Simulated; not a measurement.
**Run report: AlRu, geometry relaxation (part 1 of 2)**

System: AlRu (P1, 8 atoms in the cell).
Method: DFT PBE, scalar-relativistic, plane waves, PAW, no spin polarisation.

The structure was made by a generator, so it may or may not be a known phase. Figures and captions count atoms from 1; the log counts them from 0 in places.

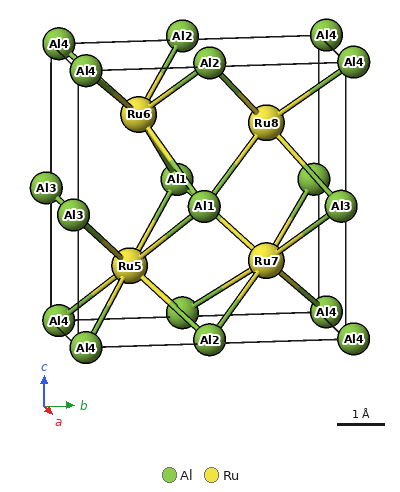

Fig. 1: The structure as given in the input (ball-and-stick view of the cell of the calculation, seen slightly off an axis; atoms are numbered from 1 in the order of the input). An atom can appear more than once, as a periodic image.

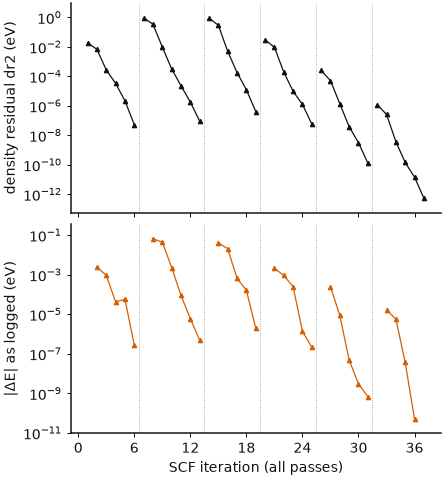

Fig. 2: Convergence of the self-consistent field: density residual dr2 and size of the energy change against the SCF iteration. The dotted lines part the SCF passes of the relaxation: geometry steps, rejected trials and re-solves on a re-selected basis. The 6 passes take 6 to 7 iterations each, 37 in all.

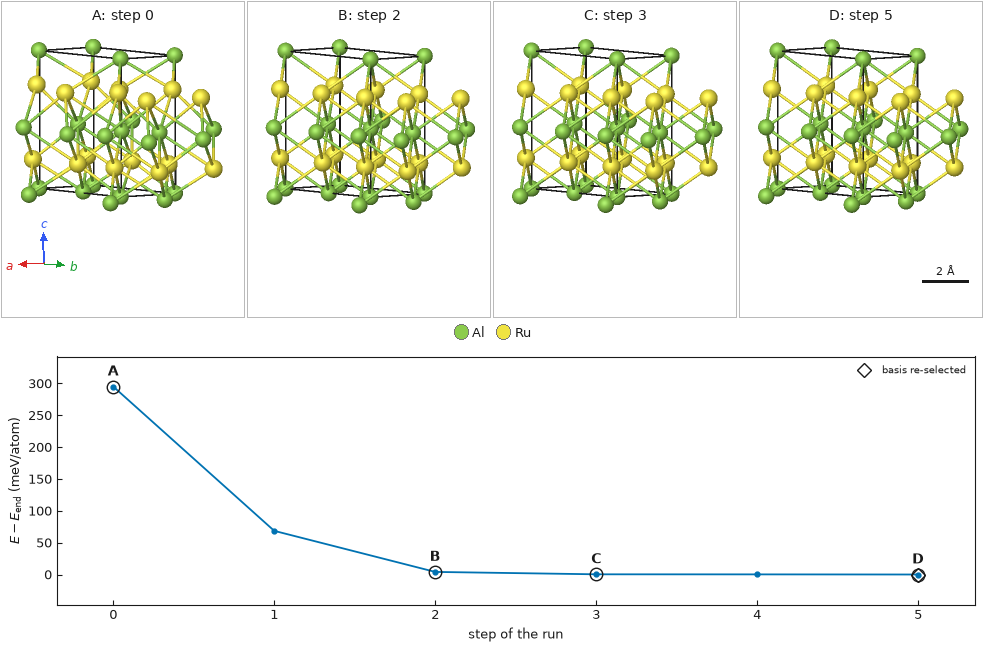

Fig. 3: Frames of the relaxation (ball-and-stick view of the cell of the calculation, repeated 2 × 2 × 1, seen at an oblique angle) above the curves, on which the letters mark them (the first geometry is step 0 here and step 1 in the log).

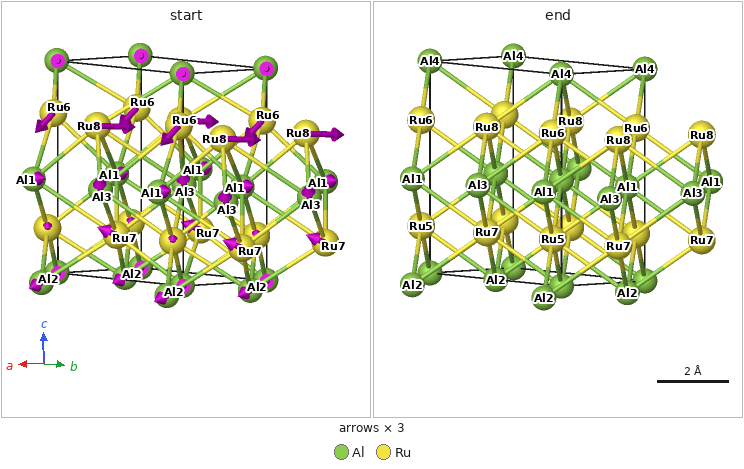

Fig. 4: Before (left) and after (right) the relaxation, at one scale (ball-and-stick view of the cell of the calculation, repeated 2 × 2 × 1, seen at an oblique angle). The pink arrows give the displacements (without the part carried along by the change of the cell), magnified 3 times. After 4 geometry steps the energy has fallen by 295 meV per atom. The largest force component goes from 3.4 to 0.0016 eV/Å. Pressure: 16.22 GPa at the start and 0.00 GPa at the end. The largest move relative to the cell is that of Ru8, 0.42 Å. Largest moves by element: Ru 0.42 Å, Al 0.21 Å. Cell: a 3.028 → 3.006 Å (−0.7 %), b 5.797 → 6.011 Å (+3.7 %), c 6.020 → 6.013 Å (−0.1 %), α 90.1° → 90.0°, γ 89.0° → 90.0°. Volume +2.8 %. Among the contacts that change: Al2–Ru8 2.974 → 2.604 Å, Al1–Ru8 2.948 → 2.603 Å, Al3–Ru6 2.902 → 2.603 Å, Al4–Ru5 2.341 → 2.603 Å. The space group (tolerance 0.01 Å) goes from P1 (No. 1) to Pm-3m (No. 221). A last SCF at the same geometry on a re-selected plane-wave basis shifts the energy by −0.2 meV per atom. (Atoms are counted from 1 in the order of the input.)

The input and output of the run follow.

### The input
```yaml
crystal:
  lattice:
    - [0.0265065479, 0.0025240041, 3.0276931863]
    - [5.7969250941, -0.0054796483, 0.0530130957]
    - [-0.0054796483, 6.0203269633, 0.0050480081]
  atoms:
    - { symbol: Al, position: [0.0010699902, 0.4706607915, 0.4960844281] }
    - { symbol: Al, position: [-0.0562793206, 0.4967336058, 1.008185532] }
    - { symbol: Al, position: [-0.031403698, 0.9854791557, 0.4775437884] }
    - { symbol: Al, position: [0.0471507763, 0.0242655384, 0.0048760721] }
    - { symbol: Ru, position: [0.4911105568, 0.2437845774, 0.2393920326] }
    - { symbol: Ru, position: [0.4720262633, 0.2790369508, 0.7826859306] }
    - { symbol: Ru, position: [0.4377797636, 0.7602060722, 0.2365595622] }
    - { symbol: Ru, position: [0.6385456685, 0.7398333081, 0.754672654] }
basis:
  ecutwfc: 420
kpoints:
  mp_grid: { grid: [8, 4, 4] }
hamiltonian:
  xc: pbe
scf:
  occupations: { method: gaussian, width: 0.2 }
  lower_state_search: "off"
output:
  forces: true
  stress: true
  eigenvalues: true
relax:
  adjacent_minimum: "off"
  f_tol: 0.025
  max_steps: 60
  cell: { stress_tol: 0.25 }
```

Launch command:
```bash
dft run input.yaml --threads 1 --pin off --max-ram 2560MiB --backend cpu --events-out ev --progress --plain --runs-dir out
```

### The program's output
```
Engine: dft, x86_64-unknown-linux-gnu
Pseudopotentials: kind: paw
Pseudopotential: Al, paw, valence charge 3, recommended cutoff 420 eV (normal), Al.paw
Pseudopotential: Ru, paw, valence charge 16, recommended cutoff 420 eV (normal), Ru.paw
Functional definition: PBE
  parameter kappa = 0.804
  parameter beta = 0.06672455060314922
  exchange = pbe_x(kappa = kappa, mu = beta*pi^2/3)
  correlation = pbe_c(beta = beta)
Crystal: 8 atoms, lattice volume = 105.656 Å³
Basis set: ecut = 420 eV, 2047 PW (Γ), exchange–correlation on 48×80×90 points (8 copies of the dense FFT grid, shifted against one another)
Bands: 46, of which v1, the nominal top of the filled ones, is band 38 counted from 1 (37 counted from 0)
Symmetry: 1 space group operations
Space group: P1 (ITA 1), of the structure as read, at distance tolerance 4.7e-5 Å
k-points: 68 of 128 (time reversal used)
Non-local potential: Al, projectors of the file, l = 0: 2, l = 1: 2, l = 2: 1
Non-local potential: Ru, projectors of the file, l = 0: 3, l = 1: 2, l = 2: 2, l = 3: 1
PAW form: soft (Blöchl's): semilocal exchange-correlation on the pseudo side does not see the compensation charge
PAW one-centre angular grid: Al, 110 points (default); XC on 64 Gauss nodes
PAW one-centre angular grid: Ru, 590 points (default); XC on 64 Gauss nodes
Initial density: superposition of atomic densities (neutral atoms: chi_scale 0, normalization atom), corrected by the library's trained network
Initial wavefunctions: pseudopotential atomic-orbital guess
Functional: x = pbe(κ = 0.804, μ = 0.2195149727645171), c = pbe(β = 0.06672455060314922)
SCF iter   1: F=—  HF=-25667.457723 eV  |F-HF|=—  |Δ(HF+E_count)|=         —  Δρ=5.26e-3  dr2=1.85e-2  ethr=1.77e-3  ⟨swp⟩=6.9  Hψ=12232  notcnv=0
preconditioner: auto → Kerker (q_TF=auto, 2.583 Å⁻¹)  [metal: Δε(μ)=0.009 eV  Ē_g=5.998 eV  σ=0.200 eV  W_gap=0.03  n_scr=38 (ndim 8)  ℏωp=24.0 eV  f_vac=0.000  D(μ)=6.09/eV (n_scr^D=68)]
SCF iter   2: F=—  HF=-25667.455268 eV  |F-HF|=—  |Δ(HF+E_count)|=   2.46e-3  Δρ=2.83e-3  dr2=6.81e-3  ethr=2.44e-5  ⟨swp⟩=1.4  Hψ=3745  notcnv=0
SCF iter   3: F=—  HF=-25667.454331 eV  |F-HF|=—  |Δ(HF+E_count)|=   9.37e-4  Δρ=4.05e-4  dr2=2.70e-4  ethr=8.96e-6  ⟨swp⟩=2.0  Hψ=5498  notcnv=0
SCF iter   4: F=—  HF=-25667.454289 eV  |F-HF|=—  |Δ(HF+E_count)|=   4.23e-5  Δρ=1.05e-4  dr2=3.34e-5  ethr=3.55e-7  ⟨swp⟩=2.2  Hψ=4953  notcnv=0
SCF iter   5: F=—  HF=-25667.454231 eV  |F-HF|=—  |Δ(HF+E_count)|=   5.80e-5  Δρ=3.79e-5  dr2=2.19e-6  ethr=4.39e-8  ⟨swp⟩=1.3  Hψ=3395  notcnv=0
SCF iter   6: F=-25667.454231 eV  HF=-25667.454231 eV  |F-HF|=2.64e-8  |Δ(HF+E_count)|=   2.67e-7  Δρ=7.29e-6  dr2=5.24e-8  ethr=1.32e-10  ⟨swp⟩=8.3  Hψ=15209  notcnv=0
SCF 1 converged in 6 iterations: F = -25667.454231 eV  dr2 = 5.24e-8
  greatest PAW one-centre occupation: 0.999 electrons in one spin orbital (limit 2), on the Ru atom at site 7 (counted from 0), in its partial waves of l = 0
relax step   1: F+E_penalty+E_count = -25667.45423070 eV  Δ(F+E_penalty+E_count) = +0.000e0 eV  max|allowed force component| = 3.388e0 eV/Å  Δτ_max = 0.0000 Å  P = +16.221 GPa  Ω = 105.656 Å³  (6 SCF iters, dr2 threshold 1.00e-7 eV, accepted)
Crystal: 8 atoms, lattice volume = 107.745 Å³
Basis set: ecut = 420 eV, 2073 PW (Γ), exchange–correlation on 48×80×90 points (8 copies of the dense FFT grid, shifted against one another)
Initial density: handed on by an earlier stage of this run
Initial wavefunctions: those handed on with the density
iter 1 solved again at ethr=1.22e-3 eV; its pass at ethr=3.10e-3 eV (dr2=9.28e-1 eV) is discarded
SCF iter   1: F=—  HF=-25669.379571 eV  |F-HF|=—  |Δ(HF+E_count)|=         —  Δρ=2.85e-2  dr2=9.30e-1  ethr=1.22e-3  ⟨swp⟩=1.0  Hψ=16285  notcnv=0
preconditioner: auto → Kerker (q_TF=auto, 2.574 Å⁻¹)  [metal: Δε(μ)=0.001 eV  Ē_g=5.864 eV  σ=0.200 eV  W_gap=0.00  n_scr=34 (ndim 8)  ℏωp=23.7 eV  f_vac=0.000  D(μ)=7.74/eV (n_scr^D=80)]
SCF iter   2: F=—  HF=-25669.313490 eV  |F-HF|=—  |Δ(HF+E_count)|=   6.61e-2  Δρ=1.57e-2  dr2=3.44e-1  ethr=1.22e-3  ⟨swp⟩=1.0  Hψ=3128  notcnv=0
SCF iter   3: F=—  HF=-25669.268752 eV  |F-HF|=—  |Δ(HF+E_count)|=   4.47e-2  Δρ=1.99e-3  dr2=9.63e-3  ethr=4.52e-4  ⟨swp⟩=2.1  Hψ=4598  notcnv=0
SCF iter   4: F=—  HF=-25669.266409 eV  |F-HF|=—  |Δ(HF+E_count)|=   2.34e-3  Δρ=4.90e-4  dr2=3.19e-4  ethr=1.27e-5  ⟨swp⟩=2.0  Hψ=4363  notcnv=0
SCF iter   5: F=—  HF=-25669.266318 eV  |F-HF|=—  |Δ(HF+E_count)|=   9.11e-5  Δρ=1.35e-4  dr2=2.30e-5  ethr=4.20e-7  ⟨swp⟩=2.0  Hψ=5609  notcnv=0
SCF iter   6: F=—  HF=-25669.266312 eV  |F-HF|=—  |Δ(HF+E_count)|=   6.02e-6  Δρ=3.93e-5  dr2=1.81e-6  ethr=3.03e-8  ⟨swp⟩=2.0  Hψ=4591  notcnv=0
SCF iter   7: F=-25669.266312 eV  HF=-25669.266312 eV  |F-HF|=5.90e-8  |Δ(HF+E_count)|=   4.97e-7  Δρ=9.16e-6  dr2=9.10e-8  ethr=1.05e-9  ⟨swp⟩=7.7  Hψ=12924  notcnv=0
SCF 2 converged in 7 iterations: F = -25669.266312 eV  dr2 = 9.10e-8
relax step   2: F+E_penalty+E_count = -25669.26631180 eV  Δ(F+E_penalty+E_count) = -1.812e0 eV  max|allowed force component| = 1.753e0 eV/Å  Δτ_max = 0.1991 Å  P = +4.157 GPa  Ω = 107.745 Å³  energy of the carried Pulay correction = -9.795e-4 eV  (7 SCF iters, dr2 threshold 8.00e-7 eV, accepted)
Crystal: 8 atoms, lattice volume = 108.076 Å³
Basis set: ecut = 420 eV, 2067 PW (Γ), exchange–correlation on 48×80×90 points (8 copies of the dense FFT grid, shifted against one another)
iter 1 solved again at ethr=1.12e-3 eV; its pass at ethr=3.10e-3 eV (dr2=8.51e-1 eV) is discarded
SCF iter   1: F=—  HF=-25669.845109 eV  |F-HF|=—  |Δ(HF+E_count)|=         —  Δρ=2.32e-2  dr2=9.01e-1  ethr=1.12e-3  ⟨swp⟩=1.0  Hψ=13723  notcnv=0
preconditioner: auto → Kerker (q_TF=auto, 2.573 Å⁻¹)  [metal: Δε(μ)=0.007 eV  Ē_g=5.809 eV  σ=0.200 eV  W_gap=0.02  n_scr=38 (ndim 8)  ℏωp=23.7 eV  f_vac=0.000  D(μ)=8.31/eV (n_scr^D=86)]
SCF iter   2: F=—  HF=-25669.803753 eV  |F-HF|=—  |Δ(HF+E_count)|=   4.14e-2  Δρ=1.23e-2  dr2=2.93e-1  ethr=1.12e-3  ⟨swp⟩=1.0  Hψ=3128  notcnv=0
SCF iter   3: F=—  HF=-25669.782886 eV  |F-HF|=—  |Δ(HF+E_count)|=   2.09e-2  Δρ=1.51e-3  dr2=4.95e-3  ethr=3.85e-4  ⟨swp⟩=1.0  Hψ=3128  notcnv=0
SCF iter   4: F=—  HF=-25669.782225 eV  |F-HF|=—  |Δ(HF+E_count)|=   6.61e-4  Δρ=3.40e-4  dr2=1.81e-4  ethr=6.51e-6  ⟨swp⟩=2.4  Hψ=4668  notcnv=0
SCF iter   5: F=—  HF=-25669.782061 eV  |F-HF|=—  |Δ(HF+E_count)|=   1.64e-4  Δρ=9.94e-5  dr2=1.24e-5  ethr=2.38e-7  ⟨swp⟩=2.0  Hψ=5463  notcnv=0
SCF iter   6: F=-25669.782059 eV  HF=-25669.782059 eV  |F-HF|=2.04e-7  |Δ(HF+E_count)|=   2.00e-6  Δρ=1.89e-5  dr2=4.13e-7  ethr=1.05e-9  ⟨swp⟩=6.5  Hψ=14982  notcnv=0
SCF 3 converged in 6 iterations: F = -25669.782059 eV  dr2 = 4.13e-7
  greatest PAW one-centre occupation: 0.998 electrons in one spin orbital (limit 2), on the Ru atom at site 5 (counted from 0), in its partial waves of l = 0
relax step   3: F+E_penalty+E_count = -25669.78205867 eV  Δ(F+E_penalty+E_count) = -5.157e-1 eV  max|allowed force component| = 4.564e-1 eV/Å  Δτ_max = 0.2000 Å  P = +1.235 GPa  Ω = 108.076 Å³  energy of the carried Pulay correction = -1.133e-3 eV  (6 SCF iters, dr2 threshold 8.00e-7 eV, accepted)
Crystal: 8 atoms, lattice volume = 108.999 Å³
Basis set: ecut = 420 eV, 2159 PW (Γ), exchange–correlation on 48×80×90 points (8 copies of the dense FFT grid, shifted against one another)
iter 1 solved again at ethr=3.78e-5 eV; its pass at ethr=3.10e-3 eV (dr2=2.88e-2 eV) is discarded
SCF iter   1: F=—  HF=-25669.815385 eV  |F-HF|=—  |Δ(HF+E_count)|=         —  Δρ=5.68e-3  dr2=2.95e-2  ethr=3.78e-5  ⟨swp⟩=1.4  Hψ=12858  notcnv=0
preconditioner: auto → Kerker (q_TF=auto, 2.569 Å⁻¹)  [metal: Δε(μ)=0.064 eV  Ē_g=5.755 eV  σ=0.200 eV  W_gap=0.18  n_scr=38 (ndim 8)  ℏωp=23.6 eV  f_vac=0.000  D(μ)=8.55/eV (n_scr^D=102)]
SCF iter   2: F=—  HF=-25669.813256 eV  |F-HF|=—  |Δ(HF+E_count)|=   2.13e-3  Δρ=3.09e-3  dr2=9.46e-3  ethr=3.78e-5  ⟨swp⟩=1.0  Hψ=3128  notcnv=0
SCF iter   3: F=—  HF=-25669.812322 eV  |F-HF|=—  |Δ(HF+E_count)|=   9.34e-4  Δρ=3.64e-4  dr2=1.95e-4  ethr=1.24e-5  ⟨swp⟩=2.0  Hψ=5082  notcnv=0
SCF iter   4: F=—  HF=-25669.812069 eV  |F-HF|=—  |Δ(HF+E_count)|=   2.53e-4  Δρ=9.32e-5  dr2=9.83e-6  ethr=2.57e-7  ⟨swp⟩=2.4  Hψ=5036  notcnv=0
SCF iter   5: F=—  HF=-25669.812068 eV  |F-HF|=—  |Δ(HF+E_count)|=   1.40e-6  Δρ=2.85e-5  dr2=1.25e-6  ethr=1.29e-8  ⟨swp⟩=2.1  Hψ=4522  notcnv=0
SCF iter   6: F=-25669.812067 eV  HF=-25669.812068 eV  |F-HF|=3.69e-8  |Δ(HF+E_count)|=   2.21e-7  Δρ=6.52e-6  dr2=5.92e-8  ethr=1.05e-9  ⟨swp⟩=7.0  Hψ=11735  notcnv=0
SCF 4 converged in 6 iterations: F = -25669.812067 eV  dr2 = 5.92e-8
  greatest PAW one-centre occupation: 0.998 electrons in one spin orbital (limit 2), on the Ru atom at site 7 (counted from 0), in its partial waves of l = 0
relax step   4: F+E_penalty+E_count = -25669.81206747 eV  Δ(F+E_penalty+E_count) = -3.001e-2 eV  max|allowed force component| = 2.752e-2 eV/Å  Δτ_max = 0.0489 Å  P = -0.625 GPa  Ω = 108.999 Å³  energy of the carried Pulay correction = -1.559e-3 eV  (6 SCF iters, dr2 threshold 8.00e-7 eV, accepted)
Crystal: 8 atoms, lattice volume = 108.666 Å³
iter 1 solved again at ethr=2.96e-7 eV; its pass at ethr=3.10e-3 eV (dr2=2.25e-4 eV) is discarded
```

Timing: the PBE cell relaxation behind this (8 atoms in its input) took 5.7 min of wall time on one thread of Intel Xeon at 2.5 GHz (Skylake/Cascade Lake), with a peak memory of 0.54 GiB. The host was shared with other jobs. The program was a development build.
